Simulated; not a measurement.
## AlNH₂Cl₂: molecular dynamics (part 1 of 3)

The run: molecular dynamics of AlNH₂Cl₂. Method and program: RHF/cc-pVDZ.

It belongs to a series of runs on one base structure; here: dynamics from the start. Figures and captions count atoms from 1; the log counts them from 0 in places.

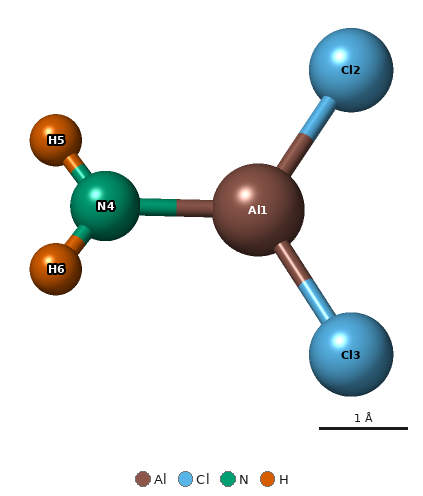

Fig. 1: The structure as given in the input (ball-and-stick view, seen at a tilt; atoms are numbered from 1 in the order of the input). Sticks mark near contacts. Bond lengths as drawn: Al–Cl 2.11 Å, Al–N 1.76 Å and H–N 1.00 Å.

## Input file
```yaml
crystal:
  periodic: [false, false, false]
  atoms:
    - { symbol: Al, position_ang: [-0.04537, -1.3e-05, -0.02623] }
    - { symbol: Cl, position_ang: [-0.012253, -0.348307, 2.056978] }
    - { symbol: Cl, position_ang: [1.775348, 0.348178, -1.039096] }
    - { symbol: "N", position_ang: [-1.567862, 4.5e-05, -0.905243] }
    - { symbol: H, position_ang: [-2.466346, -0.161472, -0.490904] }
    - { symbol: H, position_ang: [-1.658417, 0.161568, -1.890504] }
basis:
  gaussian: { orbitals: cc-pVDZ }
hamiltonian:
  xc: hf
md:
  timestep: 0.5
  n_steps: 166
  ensemble: nvt_langevin
  temperature: 3000.0
  initial_velocities: maxwell_boltzmann
  seed: 733418
  friction: 0.001
```

Hardware: 1 thread of Arm Neoverse V1, 24 GiB of memory available, shared host.

Launch command:
```bash
dft run input.yaml --threads 1 --pin off --max-ram 2048MiB --backend cpu --events-out ev --progress --plain --runs-dir out
```

## The program's output
```
Engine: dft, aarch64-unknown-linux-gnu
Functional definition: HF
  exchange = exact_x
  correlation = 0
866 factors; integrals over basis functions are off by at most 3.7e-4 eV
mean field evaluation 1: about -33106.4707 eV, gradient 3.3e1 eV
mean field evaluation 2: about -33106.5214 eV, gradient 3.3e1 eV
mean field evaluation 4: about -33108.9765 eV, gradient 2.2e0 eV
mean field evaluation 8: about -33109.0039 eV, gradient 1.5e-1 eV
mean field -33109.00410395 eV, -1216.7334587311 hartree, gradient 5.3e-5 eV, S^2 0.000000; 0 other end points of the search recorded, 0 dependent functions left out
the calculation of the forces begins
reference -33109.00410395 eV, -1216.7334587311 hartree; 28, 28 occupied and 50, 50 virtual orbitals, 866 factors
md step     0: t =     0.00 fs  T =  2500.0 K  F+E_penalty+E_count = -33109.00410395 eV  E_kin = 1.938900 eV  (33 SCF iters)
these checks for a lower state are left out or cut short: starts, cluster_reference, orbital_swaps, neighbouring_geometries, increment
866 factors; integrals over basis functions are off by at most 4.2e-4 eV
mean field evaluation 16: about -33108.9216 eV, gradient 4.3e-4 eV
mean field -33108.92164688 eV, -1216.7304284896 hartree, gradient 3.7e-5 eV, S^2 0.000000; 0 other end points of the search recorded, 0 dependent functions left out
the calculation of the forces begins
reference -33108.92164688 eV, -1216.7304284896 hartree; 28, 28 occupied and 50, 50 virtual orbitals, 866 factors
md step     1: t =     0.50 fs  T =  2382.4 K  F+E_penalty+E_count = -33108.92164688 eV  E_kin = 1.847683 eV  (31 SCF iters)
[... from here on the SCF iterations and repeated set-up lines of each step are left out, up to the last step ...]
md step     2: t =     1.00 fs  T =  2110.2 K  F+E_penalty+E_count = -33108.73446501 eV  E_kin = 1.636580 eV  (32 SCF iters)
md step     3: t =     1.50 fs  T =  1864.4 K  F+E_penalty+E_count = -33108.53368053 eV  E_kin = 1.445968 eV  (32 SCF iters)
md step     4: t =     2.00 fs  T =  1638.0 K  F+E_penalty+E_count = -33108.38164926 eV  E_kin = 1.270360 eV  (33 SCF iters)
md step     5: t =     2.50 fs  T =  1602.1 K  F+E_penalty+E_count = -33108.30853625 eV  E_kin = 1.242490 eV  (33 SCF iters)
md step     6: t =     3.00 fs  T =  1631.2 K  F+E_penalty+E_count = -33108.31358039 eV  E_kin = 1.265111 eV  (35 SCF iters)
md step     7: t =     3.50 fs  T =  1687.3 K  F+E_penalty+E_count = -33108.38270564 eV  E_kin = 1.308630 eV  (33 SCF iters)
md step     8: t =     4.00 fs  T =  1863.1 K  F+E_penalty+E_count = -33108.48906040 eV  E_kin = 1.444948 eV  (33 SCF iters)
md step     9: t =     4.50 fs  T =  2019.7 K  F+E_penalty+E_count = -33108.60680494 eV  E_kin = 1.566432 eV  (31 SCF iters)
md step    10: t =     5.00 fs  T =  2142.0 K  F+E_penalty+E_count = -33108.70813497 eV  E_kin = 1.661261 eV  (31 SCF iters)
md step    11: t =     5.50 fs  T =  2219.4 K  F+E_penalty+E_count = -33108.74413859 eV  E_kin = 1.721287 eV  (31 SCF iters)
md step    12: t =     6.00 fs  T =  2151.0 K  F+E_penalty+E_count = -33108.65657922 eV  E_kin = 1.668221 eV  (32 SCF iters)
md step    13: t =     6.50 fs  T =  1883.1 K  F+E_penalty+E_count = -33108.43638452 eV  E_kin = 1.460442 eV  (32 SCF iters)
md step    14: t =     7.00 fs  T =  1574.2 K  F+E_penalty+E_count = -33108.18456545 eV  E_kin = 1.220923 eV  (32 SCF iters)
md step    15: t =     7.50 fs  T =  1488.3 K  F+E_penalty+E_count = -33108.08818741 eV  E_kin = 1.154291 eV  (32 SCF iters)
md step    16: t =     8.00 fs  T =  1698.7 K  F+E_penalty+E_count = -33108.23599239 eV  E_kin = 1.317466 eV  (31 SCF iters)
md step    17: t =     8.50 fs  T =  1948.3 K  F+E_penalty+E_count = -33108.46851726 eV  E_kin = 1.510986 eV  (31 SCF iters)
md step    18: t =     9.00 fs  T =  2066.5 K  F+E_penalty+E_count = -33108.57795719 eV  E_kin = 1.602677 eV  (32 SCF iters)
md step    19: t =     9.50 fs  T =  1950.0 K  F+E_penalty+E_count = -33108.50892324 eV  E_kin = 1.512358 eV  (32 SCF iters)
md step    20: t =    10.00 fs  T =  1729.0 K  F+E_penalty+E_count = -33108.33255689 eV  E_kin = 1.340981 eV  (35 SCF iters)
md step    21: t =    10.50 fs  T =  1483.9 K  F+E_penalty+E_count = -33108.14492702 eV  E_kin = 1.150887 eV  (33 SCF iters)
md step    22: t =    11.00 fs  T =  1292.4 K  F+E_penalty+E_count = -33108.00992137 eV  E_kin = 1.002356 eV  (34 SCF iters)
md step    23: t =    11.50 fs  T =  1167.6 K  F+E_penalty+E_count = -33107.93428752 eV  E_kin = 0.905581 eV  (35 SCF iters)
md step    24: t =    12.00 fs  T =  1167.5 K  F+E_penalty+E_count = -33107.90385339 eV  E_kin = 0.905447 eV  (34 SCF iters)
md step    25: t =    12.50 fs  T =  1190.0 K  F+E_penalty+E_count = -33107.90592506 eV  E_kin = 0.922914 eV  (35 SCF iters)
md step    26: t =    13.00 fs  T =  1195.4 K  F+E_penalty+E_count = -33107.93984544 eV  E_kin = 0.927066 eV  (33 SCF iters)
md step    27: t =    13.50 fs  T =  1268.7 K  F+E_penalty+E_count = -33108.00661207 eV  E_kin = 0.983960 eV  (33 SCF iters)
md step    28: t =    14.00 fs  T =  1376.6 K  F+E_penalty+E_count = -33108.09809801 eV  E_kin = 1.067664 eV  (33 SCF iters)
md step    29: t =    14.50 fs  T =  1502.6 K  F+E_penalty+E_count = -33108.19227291 eV  E_kin = 1.165356 eV  (33 SCF iters)
md step    30: t =    15.00 fs  T =  1539.3 K  F+E_penalty+E_count = -33108.24015173 eV  E_kin = 1.193847 eV  (33 SCF iters)
md step    31: t =    15.50 fs  T =  1494.3 K  F+E_penalty+E_count = -33108.18897226 eV  E_kin = 1.158933 eV  (33 SCF iters)
md step    32: t =    16.00 fs  T =  1303.9 K  F+E_penalty+E_count = -33108.03757017 eV  E_kin = 1.011272 eV  (33 SCF iters)
md step    33: t =    16.50 fs  T =  1119.3 K  F+E_penalty+E_count = -33107.89147515 eV  E_kin = 0.868058 eV  (32 SCF iters)
md step    34: t =    17.00 fs  T =  1167.3 K  F+E_penalty+E_count = -33107.90441218 eV  E_kin = 0.905281 eV  (32 SCF iters)
md step    35: t =    17.50 fs  T =  1360.2 K  F+E_penalty+E_count = -33108.07246187 eV  E_kin = 1.054906 eV  (32 SCF iters)
md step    36: t =    18.00 fs  T =  1541.5 K  F+E_penalty+E_count = -33108.24088100 eV  E_kin = 1.195522 eV  (31 SCF iters)
md step    37: t =    18.50 fs  T =  1598.7 K  F+E_penalty+E_count = -33108.29976402 eV  E_kin = 1.239884 eV  (32 SCF iters)
md step    38: t =    19.00 fs  T =  1579.3 K  F+E_penalty+E_count = -33108.26453893 eV  E_kin = 1.224858 eV  (31 SCF iters)
md step    39: t =    19.50 fs  T =  1500.5 K  F+E_penalty+E_count = -33108.20376335 eV  E_kin = 1.163724 eV  (33 SCF iters)
md step    40: t =    20.00 fs  T =  1404.5 K  F+E_penalty+E_count = -33108.15648398 eV  E_kin = 1.089301 eV  (33 SCF iters)
md step    41: t =    20.50 fs  T =  1389.7 K  F+E_penalty+E_count = -33108.12075313 eV  E_kin = 1.077819 eV  (33 SCF iters)
md step    42: t =    21.00 fs  T =  1371.2 K  F+E_penalty+E_count = -33108.08758672 eV  E_kin = 1.063421 eV  (36 SCF iters)
md step    43: t =    21.50 fs  T =  1378.7 K  F+E_penalty+E_count = -33108.06162837 eV  E_kin = 1.069256 eV  (33 SCF iters)
md step    44: t =    22.00 fs  T =  1345.7 K  F+E_penalty+E_count = -33108.06015734 eV  E_kin = 1.043661 eV  (34 SCF iters)
md step    45: t =    22.50 fs  T =  1378.3 K  F+E_penalty+E_count = -33108.10300869 eV  E_kin = 1.068949 eV  (34 SCF iters)
md step    46: t =    23.00 fs  T =  1503.4 K  F+E_penalty+E_count = -33108.19675954 eV  E_kin = 1.166014 eV  (34 SCF iters)
md step    47: t =    23.50 fs  T =  1737.5 K  F+E_penalty+E_count = -33108.32440054 eV  E_kin = 1.347506 eV  (33 SCF iters)
md step    48: t =    24.00 fs  T =  1911.1 K  F+E_penalty+E_count = -33108.44145449 eV  E_kin = 1.482206 eV  (33 SCF iters)
md step    49: t =    24.50 fs  T =  1962.3 K  F+E_penalty+E_count = -33108.48863197 eV  E_kin = 1.521895 eV  (33 SCF iters)
md step    50: t =    25.00 fs  T =  1842.5 K  F+E_penalty+E_count = -33108.42849085 eV  E_kin = 1.428969 eV  (33 SCF iters)
md step    51: t =    25.50 fs  T =  1727.1 K  F+E_penalty+E_count = -33108.30594427 eV  E_kin = 1.339451 eV  (32 SCF iters)
md step    52: t =    26.00 fs  T =  1645.9 K  F+E_penalty+E_count = -33108.23876307 eV  E_kin = 1.276480 eV  (32 SCF iters)
md step    53: t =    26.50 fs  T =  1713.0 K  F+E_penalty+E_count = -33108.30339128 eV  E_kin = 1.328525 eV  (32 SCF iters)
md step    54: t =    27.00 fs  T =  1814.6 K  F+E_penalty+E_count = -33108.43262066 eV  E_kin = 1.407327 eV  (32 SCF iters)
md step    55: t =    27.50 fs  T =  1919.1 K  F+E_penalty+E_count = -33108.50455451 eV  E_kin = 1.488352 eV  (32 SCF iters)
md step    56: t =    28.00 fs  T =  1855.2 K  F+E_penalty+E_count = -33108.49056337 eV  E_kin = 1.438834 eV  (32 SCF iters)
md step    57: t =    28.50 fs  T =  1835.4 K  F+E_penalty+E_count = -33108.44515332 eV  E_kin = 1.423450 eV  (34 SCF iters)
md step    58: t =    29.00 fs  T =  1769.3 K  F+E_penalty+E_count = -33108.39347237 eV  E_kin = 1.372226 eV  (33 SCF iters)
md step    59: t =    29.50 fs  T =  1667.1 K  F+E_penalty+E_count = -33108.33036116 eV  E_kin = 1.292971 eV  (34 SCF iters)
md step    60: t =    30.00 fs  T =  1576.6 K  F+E_penalty+E_count = -33108.25442825 eV  E_kin = 1.222746 eV  (34 SCF iters)
md step    61: t =    30.50 fs  T =  1463.8 K  F+E_penalty+E_count = -33108.18592046 eV  E_kin = 1.135263 eV  (33 SCF iters)
md step    62: t =    31.00 fs  T =  1413.1 K  F+E_penalty+E_count = -33108.15117577 eV  E_kin = 1.095955 eV  (34 SCF iters)
md step    63: t =    31.50 fs  T =  1434.8 K  F+E_penalty+E_count = -33108.16361249 eV  E_kin = 1.112781 eV  (35 SCF iters)
md step    64: t =    32.00 fs  T =  1502.2 K  F+E_penalty+E_count = -33108.22531032 eV  E_kin = 1.165040 eV  (35 SCF iters)
md step    65: t =    32.50 fs  T =  1584.1 K  F+E_penalty+E_count = -33108.31925261 eV  E_kin = 1.228530 eV  (33 SCF iters)
md step    66: t =    33.00 fs  T =  1699.2 K  F+E_penalty+E_count = -33108.40448569 eV  E_kin = 1.317812 eV  (33 SCF iters)
md step    67: t =    33.50 fs  T =  1783.5 K  F+E_penalty+E_count = -33108.42717181 eV  E_kin = 1.383207 eV  (33 SCF iters)
md step    68: t =    34.00 fs  T =  1736.2 K  F+E_penalty+E_count = -33108.35061521 eV  E_kin = 1.346509 eV  (32 SCF iters)
md step    69: t =    34.50 fs  T =  1562.0 K  F+E_penalty+E_count = -33108.20748932 eV  E_kin = 1.211451 eV  (33 SCF iters)
md step    70: t =    35.00 fs  T =  1442.1 K  F+E_penalty+E_count = -33108.10982656 eV  E_kin = 1.118442 eV  (32 SCF iters)
md step    71: t =    35.50 fs  T =  1447.4 K  F+E_penalty+E_count = -33108.13314838 eV  E_kin = 1.122531 eV  (32 SCF iters)
md step    72: t =    36.00 fs  T =  1525.9 K  F+E_penalty+E_count = -33108.20741875 eV  E_kin = 1.183405 eV  (33 SCF iters)
md step    73: t =    36.50 fs  T =  1589.1 K  F+E_penalty+E_count = -33108.23256168 eV  E_kin = 1.232434 eV  (32 SCF iters)
md step    74: t =    37.00 fs  T =  1546.2 K  F+E_penalty+E_count = -33108.20301085 eV  E_kin = 1.199141 eV  (32 SCF iters)
md step    75: t =    37.50 fs  T =  1462.2 K  F+E_penalty+E_count = -33108.15444941 eV  E_kin = 1.134046 eV  (32 SCF iters)
md step    76: t =    38.00 fs  T =  1393.6 K  F+E_penalty+E_count = -33108.09943462 eV  E_kin = 1.080788 eV  (34 SCF iters)
md step    77: t =    38.50 fs  T =  1316.0 K  F+E_penalty+E_count = -33108.03279356 eV  E_kin = 1.020627 eV  (34 SCF iters)
md step    78: t =    39.00 fs  T =  1253.0 K  F+E_penalty+E_count = -33107.95365454 eV  E_kin = 0.971778 eV  (34 SCF iters)
md step    79: t =    39.50 fs  T =  1200.9 K  F+E_penalty+E_count = -33107.87613106 eV  E_kin = 0.931387 eV  (35 SCF iters)
md step    80: t =    40.00 fs  T =  1107.3 K  F+E_penalty+E_count = -33107.82830800 eV  E_kin = 0.858801 eV  (35 SCF iters)
md step    81: t =    40.50 fs  T =  1144.8 K  F+E_penalty+E_count = -33107.83474234 eV  E_kin = 0.887891 eV  (35 SCF iters)
md step    82: t =    41.00 fs  T =  1232.8 K  F+E_penalty+E_count = -33107.90170852 eV  E_kin = 0.956075 eV  (35 SCF iters)
md step    83: t =    41.50 fs  T =  1378.7 K  F+E_penalty+E_count = -33108.00649989 eV  E_kin = 1.069256 eV  (33 SCF iters)
md step    84: t =    42.00 fs  T =  1529.6 K  F+E_penalty+E_count = -33108.10248892 eV  E_kin = 1.186331 eV  (34 SCF iters)
md step    85: t =    42.50 fs  T =  1538.2 K  F+E_penalty+E_count = -33108.13079099 eV  E_kin = 1.192965 eV  (33 SCF iters)
md step    86: t =    43.00 fs  T =  1442.5 K  F+E_penalty+E_count = -33108.06072023 eV  E_kin = 1.118783 eV  (36 SCF iters)
md step    87: t =    43.50 fs  T =  1335.7 K  F+E_penalty+E_count = -33107.93313278 eV  E_kin = 1.035923 eV  (33 SCF iters)
md step    88: t =    44.00 fs  T =  1298.7 K  F+E_penalty+E_count = -33107.86445726 eV  E_kin = 1.007204 eV  (34 SCF iters)
md step    89: t =    44.50 fs  T =  1358.5 K  F+E_penalty+E_count = -33107.92262458 eV  E_kin = 1.053600 eV  (33 SCF iters)
md step    90: t =    45.00 fs  T =  1456.4 K  F+E_penalty+E_count = -33108.01596008 eV  E_kin = 1.129506 eV  (34 SCF iters)
md step    91: t =    45.50 fs  T =  1513.7 K  F+E_penalty+E_count = -33108.04367105 eV  E_kin = 1.173978 eV  (34 SCF iters)
md step    92: t =    46.00 fs  T =  1459.0 K  F+E_penalty+E_count = -33108.01575569 eV  E_kin = 1.131564 eV  (33 SCF iters)
md step    93: t =    46.50 fs  T =  1432.4 K  F+E_penalty+E_count = -33107.99107263 eV  E_kin = 1.110896 eV  (33 SCF iters)
md step    94: t =    47.00 fs  T =  1352.3 K  F+E_penalty+E_count = -33107.97644815 eV  E_kin = 1.048807 eV  (34 SCF iters)
md step    95: t =    47.50 fs  T =  1347.1 K  F+E_penalty+E_count = -33107.95041091 eV  E_kin = 1.044732 eV  (34 SCF iters)
md step    96: t =    48.00 fs  T =  1293.8 K  F+E_penalty+E_count = -33107.90094648 eV  E_kin = 1.003453 eV  (33 SCF iters)
md step    97: t =    48.50 fs  T =  1245.5 K  F+E_penalty+E_count = -33107.84693773 eV  E_kin = 0.965945 eV  (33 SCF iters)
md step    98: t =    49.00 fs  T =  1214.6 K  F+E_penalty+E_count = -33107.82007136 eV  E_kin = 0.941962 eV  (35 SCF iters)
md step    99: t =    49.50 fs  T =  1225.4 K  F+E_penalty+E_count = -33107.84068243 eV  E_kin = 0.950378 eV  (34 SCF iters)
md step   100: t =    50.00 fs  T =  1285.0 K  F+E_penalty+E_count = -33107.90695404 eV  E_kin = 0.996627 eV  (33 SCF iters)
md step   101: t =    50.50 fs  T =  1490.5 K  F+E_penalty+E_count = -33108.00130016 eV  E_kin = 1.156009 eV  (33 SCF iters)
md step   102: t =    51.00 fs  T =  1621.7 K  F+E_penalty+E_count = -33108.08222224 eV  E_kin = 1.257742 eV  (33 SCF iters)
md step   103: t =    51.50 fs  T =  1660.3 K  F+E_penalty+E_count = -33108.10134749 eV  E_kin = 1.287670 eV  (33 SCF iters)
md step   104: t =    52.00 fs  T =  1562.6 K  F+E_penalty+E_count = -33108.05080762 eV  E_kin = 1.211865 eV  (33 SCF iters)
md step   105: t =    52.50 fs  T =  1512.4 K  F+E_penalty+E_count = -33107.99651473 eV  E_kin = 1.172952 eV  (32 SCF iters)
md step   106: t =    53.00 fs  T =  1511.1 K  F+E_penalty+E_count = -33108.01334752 eV  E_kin = 1.171951 eV  (32 SCF iters)
md step   107: t =    53.50 fs  T =  1607.1 K  F+E_penalty+E_count = -33108.08457254 eV  E_kin = 1.246399 eV  (31 SCF iters)
md step   108: t =    54.00 fs  T =  1603.6 K  F+E_penalty+E_count = -33108.11704057 eV  E_kin = 1.243696 eV  (35 SCF iters)
md step   109: t =    54.50 fs  T =  1597.9 K  F+E_penalty+E_count = -33108.08672953 eV  E_kin = 1.239304 eV  (32 SCF iters)
md step   110: t =    55.00 fs  T =  1501.1 K  F+E_penalty+E_count = -33108.05212166 eV  E_kin = 1.164189 eV  (32 SCF iters)
md step   111: t =    55.50 fs  T =  1509.6 K  F+E_penalty+E_count = -33108.05523999 eV  E_kin = 1.170793 eV  (32 SCF iters)
md step   112: t =    56.00 fs  T =  1577.2 K  F+E_penalty+E_count = -33108.07336757 eV  E_kin = 1.223228 eV  (32 SCF iters)
md step   113: t =    56.50 fs  T =  1582.6 K  F+E_penalty+E_count = -33108.06217686 eV  E_kin = 1.227369 eV  (33 SCF iters)
md step   114: t =    57.00 fs  T =  1582.7 K  F+E_penalty+E_count = -33108.00926169 eV  E_kin = 1.227507 eV  (34 SCF iters)
md step   115: t =    57.50 fs  T =  1504.7 K  F+E_penalty+E_count = -33107.94148077 eV  E_kin = 1.166993 eV  (33 SCF iters)
md step   116: t =    58.00 fs  T =  1448.5 K  F+E_penalty+E_count = -33107.90031574 eV  E_kin = 1.123411 eV  (34 SCF iters)
md step   117: t =    58.50 fs  T =  1470.7 K  F+E_penalty+E_count = -33107.91603425 eV  E_kin = 1.140605 eV  (33 SCF iters)
md step   118: t =    59.00 fs  T =  1569.4 K  F+E_penalty+E_count = -33107.99703355 eV  E_kin = 1.217198 eV  (34 SCF iters)
md step   119: t =    59.50 fs  T =  1792.0 K  F+E_penalty+E_count = -33108.12493731 eV  E_kin = 1.389793 eV  (33 SCF iters)
md step   120: t =    60.00 fs  T =  1978.0 K  F+E_penalty+E_count = -33108.25293950 eV  E_kin = 1.534073 eV  (33 SCF iters)
md step   121: t =    60.50 fs  T =  2045.4 K  F+E_penalty+E_count = -33108.32854714 eV  E_kin = 1.586365 eV  (33 SCF iters)
md step   122: t =    61.00 fs  T =  2045.3 K  F+E_penalty+E_count = -33108.33719184 eV  E_kin = 1.586241 eV  (32 SCF iters)
md step   123: t =    61.50 fs  T =  2100.7 K  F+E_penalty+E_count = -33108.31490060 eV  E_kin = 1.629209 eV  (32 SCF iters)
md step   124: t =    62.00 fs  T =  2126.6 K  F+E_penalty+E_count = -33108.31693499 eV  E_kin = 1.649270 eV  (31 SCF iters)
md step   125: t =    62.50 fs  T =  2127.0 K  F+E_penalty+E_count = -33108.33967720 eV  E_kin = 1.649600 eV  (32 SCF iters)
md step   126: t =    63.00 fs  T =  2155.7 K  F+E_penalty+E_count = -33108.33511648 eV  E_kin = 1.671890 eV  (33 SCF iters)
md step   127: t =    63.50 fs  T =  2162.5 K  F+E_penalty+E_count = -33108.31119995 eV  E_kin = 1.677117 eV  (32 SCF iters)
md step   128: t =    64.00 fs  T =  2159.3 K  F+E_penalty+E_count = -33108.31659032 eV  E_kin = 1.674669 eV  (33 SCF iters)
md step   129: t =    64.50 fs  T =  2267.2 K  F+E_penalty+E_count = -33108.35616214 eV  E_kin = 1.758341 eV  (33 SCF iters)
md step   130: t =    65.00 fs  T =  2274.3 K  F+E_penalty+E_count = -33108.37754680 eV  E_kin = 1.763842 eV  (36 SCF iters)
md step   131: t =    65.50 fs  T =  2219.7 K  F+E_penalty+E_count = -33108.33867265 eV  E_kin = 1.721495 eV  (33 SCF iters)
md step   132: t =    66.00 fs  T =  2066.8 K  F+E_penalty+E_count = -33108.24477077 eV  E_kin = 1.602893 eV  (33 SCF iters)
md step   133: t =    66.50 fs  T =  1946.0 K  F+E_penalty+E_count = -33108.14109496 eV  E_kin = 1.509203 eV  (33 SCF iters)
md step   134: t =    67.00 fs  T =  1881.4 K  F+E_penalty+E_count = -33108.06960725 eV  E_kin = 1.459117 eV  (34 SCF iters)
md step   135: t =    67.50 fs  T =  1905.2 K  F+E_penalty+E_count = -33108.05331249 eV  E_kin = 1.477621 eV  (35 SCF iters)
md step   136: t =    68.00 fs  T =  1994.3 K  F+E_penalty+E_count = -33108.09095720 eV  E_kin = 1.546666 eV  (34 SCF iters)
md step   137: t =    68.50 fs  T =  2100.8 K  F+E_penalty+E_count = -33108.16459870 eV  E_kin = 1.629291 eV  (35 SCF iters)
md step   138: t =    69.00 fs  T =  2139.5 K  F+E_penalty+E_count = -33108.24901122 eV  E_kin = 1.659328 eV  (33 SCF iters)
md step   139: t =    69.50 fs  T =  2200.1 K  F+E_penalty+E_count = -33108.31832122 eV  E_kin = 1.706303 eV  (33 SCF iters)
md step   140: t =    70.00 fs  T =  2206.8 K  F+E_penalty+E_count = -33108.36095804 eV  E_kin = 1.711494 eV  (34 SCF iters)
md step   141: t =    70.50 fs  T =  2260.0 K  F+E_penalty+E_count = -33108.37970910 eV  E_kin = 1.752786 eV  (33 SCF iters)
md step   142: t =    71.00 fs  T =  2259.3 K  F+E_penalty+E_count = -33108.36060081 eV  E_kin = 1.752193 eV  (34 SCF iters)
md step   143: t =    71.50 fs  T =  2130.3 K  F+E_penalty+E_count = -33108.28234954 eV  E_kin = 1.652140 eV  (32 SCF iters)
md step   144: t =    72.00 fs  T =  1916.7 K  F+E_penalty+E_count = -33108.16170496 eV  E_kin = 1.486510 eV  (32 SCF iters)
md step   145: t =    72.50 fs  T =  1781.5 K  F+E_penalty+E_count = -33108.07679626 eV  E_kin = 1.381651 eV  (32 SCF iters)
md step   146: t =    73.00 fs  T =  1862.3 K  F+E_penalty+E_count = -33108.09374971 eV  E_kin = 1.444350 eV  (32 SCF iters)
md step   147: t =    73.50 fs  T =  1942.4 K  F+E_penalty+E_count = -33108.17019741 eV  E_kin = 1.506419 eV  (33 SCF iters)
md step   148: t =    74.00 fs  T =  1982.3 K  F+E_penalty+E_count = -33108.21033762 eV  E_kin = 1.537422 eV  (33 SCF iters)
md step   149: t =    74.50 fs  T =  1976.8 K  F+E_penalty+E_count = -33108.16177951 eV  E_kin = 1.533135 eV  (34 SCF iters)
md step   150: t =    75.00 fs  T =  1848.8 K  F+E_penalty+E_count = -33108.03711595 eV  E_kin = 1.433829 eV  (33 SCF iters)
md step   151: t =    75.50 fs  T =  1704.3 K  F+E_penalty+E_count = -33107.89101146 eV  E_kin = 1.321780 eV  (33 SCF iters)
md step   152: t =    76.00 fs  T =  1598.6 K  F+E_penalty+E_count = -33107.78066073 eV  E_kin = 1.239786 eV  (36 SCF iters)
```

Time and hardware: the run behind this (6 atoms in its input) took 4.5 min of wall time on one thread of Arm Neoverse V1. The machine was shared with other jobs. The program was a development build.
